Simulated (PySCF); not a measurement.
# Geometry relaxation of B3N3H5O2

System: B3N3H5O2, multiplicity 2, SMILES [O]OB1NBNBN1.
Method: PBE0-D3(BJ)/def2-SVP geometry optimisation, gas phase (PySCF 2.14.0).

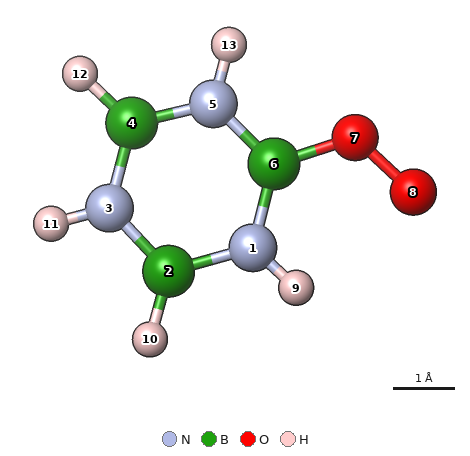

Figure 1. The starting structure (ball-and-stick view, seen on its broad side; atoms are numbered from 1 in the order of the input). Bond lengths as drawn: B–H 1.17 to 1.18 Å, B–N 1.38 to 1.45 Å, B–O 1.41 Å, H–N 0.97 to 1.01 Å and O–O 1.32 Å.

## The input
```
{"job": {"xc": "PBE0", "basis": "def2-SVP", "d3": "d3bj", "grid": 2, "kind": "geom", "shake": 0.01}, "charge": 0, "multiplicity": 2}
N      0.327412    -1.198077     0.124941
B     -1.109428    -1.098450     0.048388
N     -1.675725     0.205257    -0.101408
B     -0.856476     1.401259    -0.171831
N      0.516749     1.249754    -0.103443
B      1.122202    -0.013684     0.049323
O      2.527422    -0.053274     0.117998
O      3.127766    -1.218685     0.248170
H      0.775917    -2.055525     0.243099
H     -1.779591    -2.051351     0.117819
H     -2.668542     0.286029    -0.135274
H     -1.384883     2.451114    -0.280123
H      1.087387     2.078261    -0.150256
```

The first line tells a small driver script what to run in PySCF; the rest is the geometry in Å.

Hardware: 1 CPU thread, shared host.

Command:
```bash
OMP_NUM_THREADS=1 python <driver script> task.json out
```

## Output
```
step   0  E = -391.69535325  max force = 0.048033
step   1  E = -391.69964080  max force = 0.014512
step   2  E = -391.70077824  max force = 0.006605
step   3  E = -391.70127546  max force = 0.006686
step   4  E = -391.70151747  max force = 0.002012
step   5  E = -391.70153896  max force = 0.002104
step   6  E = -391.70156615  max force = 0.000509
step   7  E = -391.70156919  max force = 0.000164
optimisation converged
```

## Trajectory as extended XYZ (Å, eV, eV/Å), 8 frames, from step=0 to step=7
```
13
Properties=species:S:1:pos:R:3:forces:R:3 step=0 energy=-10658.57346
N     0.3274   -1.1981    0.1249   -1.0856   2.4699  -0.2995
B    -1.1094   -1.0984    0.0484    0.9163   0.8375  -0.0031
N    -1.6757    0.2053   -0.1014    1.3327   0.1799   0.0528
B    -0.8565    1.4013   -0.1718   -2.1099  -1.0516   0.0052
N     0.5168    1.2497   -0.1034    1.3883   0.1370   0.0662
B     1.1222   -0.0137    0.0493   -0.4573  -1.3705   0.0693
O     2.5274   -0.0533    0.1180    0.9459   0.1507   0.0337
O     3.1278   -1.2187    0.2482   -0.6349   0.3056  -0.0480
H     0.7759   -2.0555    0.2431    0.9091  -1.7561   0.2120
H    -1.7796   -2.0513    0.1178   -0.6099  -0.8734   0.0513
H    -2.6685    0.2860   -0.1353   -0.6867   0.1361  -0.0573
H    -1.3849    2.4511   -0.2801   -0.1875   0.6893  -0.0750
H     1.0874    2.0783   -0.1503    0.2796   0.1455  -0.0075
13
Properties=species:S:1:pos:R:3:forces:R:3 step=1 energy=-10658.69013
N     0.3116   -1.1635    0.1316   -0.1927  -0.2725  -0.0297
B    -1.1030   -1.0625    0.0367   -0.1108  -0.0476  -0.0234
N    -1.6422    0.2472   -0.1474   -0.3148  -0.2117   0.0215
B    -0.8427    1.4140   -0.2397    0.0843   0.3974  -0.0322
N     0.5761    1.2589   -0.1561    0.0500  -0.0650   0.0199
B     1.1298   -0.0269    0.0484    0.4980   0.3584   0.0087
O     2.5625   -0.1484    0.1948   -0.7462  -0.1740   0.0190
O     2.8607   -1.3772    0.5361    0.6334  -0.0362   0.0044
H     0.7735   -2.0548    0.2728   -0.0212   0.0406   0.0392
H    -1.8123   -2.0401    0.1108    0.0212   0.0625  -0.0020
H    -2.6487    0.3474   -0.2018    0.0668   0.0079  -0.0104
H    -1.3346    2.5120   -0.3737    0.0104  -0.0570  -0.0189
H     1.1743    2.0732   -0.2054    0.0217  -0.0028   0.0037
13
Properties=species:S:1:pos:R:3:forces:R:3 step=2 energy=-10658.72108
N     0.2870   -1.1852    0.1532    0.1965   0.0477   0.0440
B    -1.1284   -1.0516    0.0370   -0.1392  -0.1088  -0.0009
N    -1.6692    0.2576   -0.1601    0.0828  -0.0347   0.0238
B    -0.8522    1.4225   -0.2416    0.0913  -0.1115   0.0016
N     0.5608    1.2251   -0.1286    0.1700   0.2560   0.0143
B     1.1295   -0.0542    0.0788    0.2429  -0.1629   0.0040
O     2.5655   -0.1335    0.1972   -0.3397   0.0495   0.0138
O     3.0561   -1.3205    0.4686   -0.3290   0.1664  -0.0950
H     0.7288   -2.0836    0.3079   -0.0534  -0.0609   0.0004
H    -1.8498   -2.0177    0.1045   -0.0016  -0.0096   0.0033
H    -2.6725    0.3623   -0.2355    0.0105  -0.0304  -0.0030
H    -1.3201    2.5258   -0.3971    0.0155  -0.0271  -0.0027
H     1.1692    2.0323   -0.1771    0.0535   0.0260  -0.0035
13
Properties=species:S:1:pos:R:3:forces:R:3 step=3 energy=-10658.73461
N     0.2832   -1.1845    0.1623    0.0342   0.0775   0.0341
B    -1.1341   -1.0722    0.0419    0.1040   0.1229  -0.0131
N    -1.6497    0.2455   -0.1613   -0.0212   0.0063   0.0080
B    -0.8349    1.4161   -0.2409   -0.0174   0.0629  -0.0252
N     0.5813    1.2551   -0.1199   -0.2398  -0.1400   0.0306
B     1.1112   -0.0404    0.0861    0.3438  -0.1722  -0.0040
O     2.5355   -0.1253    0.2008   -0.0252   0.0053   0.0328
O     3.0115   -1.3242    0.4283   -0.1484   0.0491  -0.0358
H     0.7321   -2.0790    0.3208    0.0293   0.0003  -0.0139
H    -1.8572   -2.0369    0.1079    0.0067   0.0099   0.0017
H    -2.6512    0.3547   -0.2467   -0.0241   0.0335  -0.0098
H    -1.3172    2.5104   -0.4061   -0.0330   0.0057  -0.0044
H     1.1942    2.0600   -0.1664   -0.0088  -0.0612  -0.0011
13
Properties=species:S:1:pos:R:3:forces:R:3 step=4 energy=-10658.74120
N     0.2967   -1.1841    0.1659   -0.0812   0.0636   0.0130
B    -1.1193   -1.0602    0.0434   -0.0266  -0.0499  -0.0074
N    -1.6521    0.2499   -0.1626    0.0094   0.0124   0.0063
B    -0.8425    1.4220   -0.2435    0.0352  -0.0479   0.0040
N     0.5709    1.2453   -0.1153   -0.0541   0.0612   0.0041
B     1.1215   -0.0422    0.0889    0.0461   0.0079  -0.0204
O     2.5396   -0.1246    0.2072   -0.0277   0.0326   0.0111
O     2.9805   -1.3378    0.4154    0.1035  -0.0790   0.0110
H     0.7431   -2.0807    0.3219   -0.0105   0.0203  -0.0165
H    -1.8398   -2.0266    0.1100   -0.0092  -0.0082   0.0036
H    -2.6546    0.3524   -0.2503    0.0012  -0.0093  -0.0007
H    -1.3233    2.5169   -0.4120   -0.0011  -0.0023  -0.0019
H     1.1842    2.0490   -0.1620    0.0147  -0.0016  -0.0063
13
Properties=species:S:1:pos:R:3:forces:R:3 step=5 energy=-10658.74178
N     0.2908   -1.1742    0.1656    0.0435  -0.1082   0.0344
B    -1.1261   -1.0624    0.0436    0.0289   0.0487  -0.0123
N    -1.6561    0.2484   -0.1624   -0.0057  -0.0138   0.0062
B    -0.8412    1.4166   -0.2428    0.0018   0.0210  -0.0055
N     0.5725    1.2456   -0.1134    0.0206   0.0324   0.0068
B     1.1278   -0.0406    0.0904   -0.0674   0.0223  -0.0181
O     2.5465   -0.1268    0.2114   -0.0524   0.0205   0.0029
O     2.9939   -1.3402    0.4121    0.0206  -0.0277  -0.0001
H     0.7366   -2.0712    0.3187    0.0008  -0.0213  -0.0061
H    -1.8439   -2.0312    0.1105    0.0088   0.0009   0.0022
H    -2.6582    0.3535   -0.2517    0.0053   0.0084  -0.0017
H    -1.3220    2.5112   -0.4131   -0.0006   0.0047  -0.0019
H     1.1842    2.0506   -0.1618   -0.0042   0.0120  -0.0071
13
Properties=species:S:1:pos:R:3:forces:R:3 step=6 energy=-10658.74252
N     0.2917   -1.1809    0.1676    0.0065   0.0191   0.0110
B    -1.1244   -1.0618    0.0438   -0.0069  -0.0046  -0.0051
N    -1.6540    0.2493   -0.1622    0.0023  -0.0033   0.0043
B    -0.8414    1.4193   -0.2430    0.0043   0.0037  -0.0035
N     0.5717    1.2469   -0.1122   -0.0070  -0.0101   0.0077
B     1.1224   -0.0420    0.0916    0.0243  -0.0158  -0.0034
O     2.5413   -0.1254    0.2127    0.0036   0.0036   0.0055
O     2.9983   -1.3369    0.4082   -0.0262   0.0136  -0.0068
H     0.7372   -2.0783    0.3191   -0.0001  -0.0006  -0.0064
H    -1.8443   -2.0290    0.1100   -0.0004  -0.0006   0.0005
H    -2.6560    0.3538   -0.2524   -0.0004   0.0001  -0.0006
H    -1.3226    2.5135   -0.4149   -0.0012   0.0002  -0.0004
H     1.1850    2.0508   -0.1614    0.0012  -0.0053  -0.0027
13
Properties=species:S:1:pos:R:3:forces:R:3 step=7 energy=-10658.74260
N     0.2923   -1.1801    0.1684   -0.0018   0.0013   0.0084
B    -1.1239   -1.0620    0.0440    0.0022   0.0028  -0.0038
N    -1.6535    0.2491   -0.1619   -0.0070   0.0008   0.0019
B    -0.8415    1.4195   -0.2430    0.0046  -0.0067  -0.0010
N     0.5714    1.2469   -0.1111   -0.0026   0.0054   0.0038
B     1.1230   -0.0414    0.0925   -0.0023  -0.0019  -0.0049
O     2.5412   -0.1247    0.2138    0.0021   0.0031   0.0030
O     2.9945   -1.3379    0.4055    0.0044  -0.0042  -0.0009
H     0.7381   -2.0777    0.3184    0.0001   0.0003  -0.0043
H    -1.8434   -2.0296    0.1099    0.0001   0.0001   0.0000
H    -2.6555    0.3533   -0.2526   -0.0012   0.0000  -0.0004
H    -1.3229    2.5135   -0.4158   -0.0003  -0.0008   0.0000
H     1.1849    2.0505   -0.1612    0.0016  -0.0004  -0.0020
```

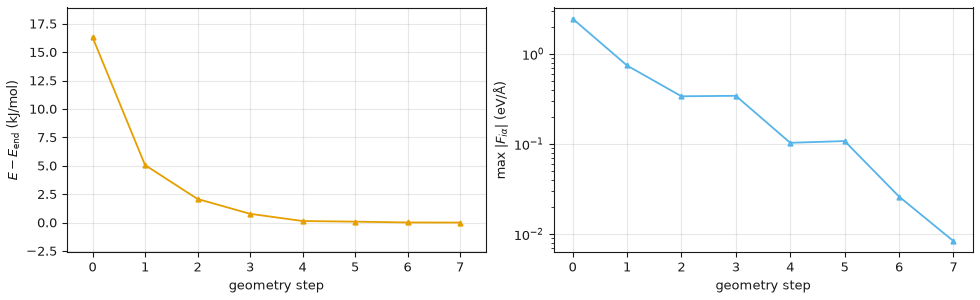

Figure 2. Progress of the relaxation, step by step (steps are counted from 0).

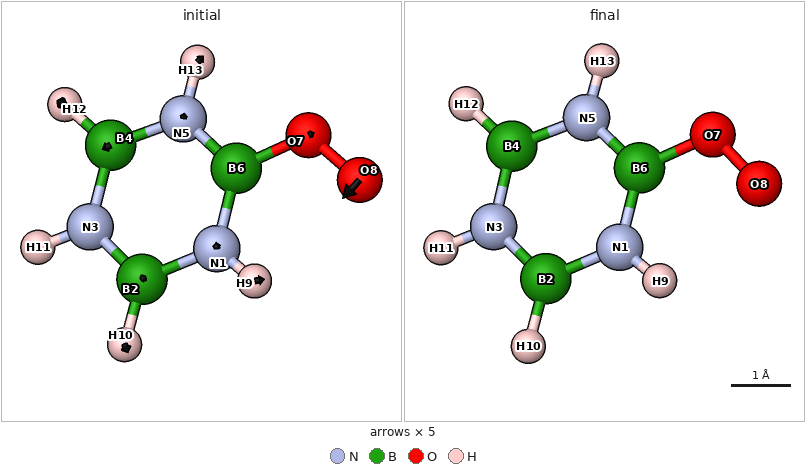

Figure 3. Before (left) and after (right) the relaxation, at one scale (ball-and-stick view, seen at a tilt). The black arrows give the displacements, magnified 5 times. The atom that moves furthest after the best rigid fit is O8 (0.090 Å). By element the largest moves are O 0.090 Å, H 0.043 Å, B 0.035 Å, N 0.024 Å. Among the contacts that change: B4–N5 1.383 → 1.430 Å, B2–H10 1.167 → 1.208 Å, N1–H9 0.975 → 1.013 Å, B4–H12 1.180 → 1.208 Å. Among the angles that change: B6–O7–O8 119.0° → 114.3°, N3–B4–H12 119.0° → 121.6°, N5–B4–H12 123.1° → 121.1°. Over 7 geometry steps the energy falls by 16.3 kJ/mol. The largest force component goes from 2.5 to 0.0084 eV/Å. (Atoms are counted from 1 in the order of the input.)

## Summary

```json
{"quantity": "outcome", "value": "converged"}
{"quantity": "total energy", "value": "−391.701569 hartree"}
{"quantity": "⟨S²⟩", "value": "0.753"}
{"quantity": "dipole moment", "value": "2.04 D"}
{"quantity": "point group", "value": "Cs"}
{"quantity": "wall time", "value": "2.1 min"}
{"quantity": "peak memory", "value": "0.78 GiB"}
```

Hardware used: one thread of Arm Neoverse V2. The machine was shared with other jobs.
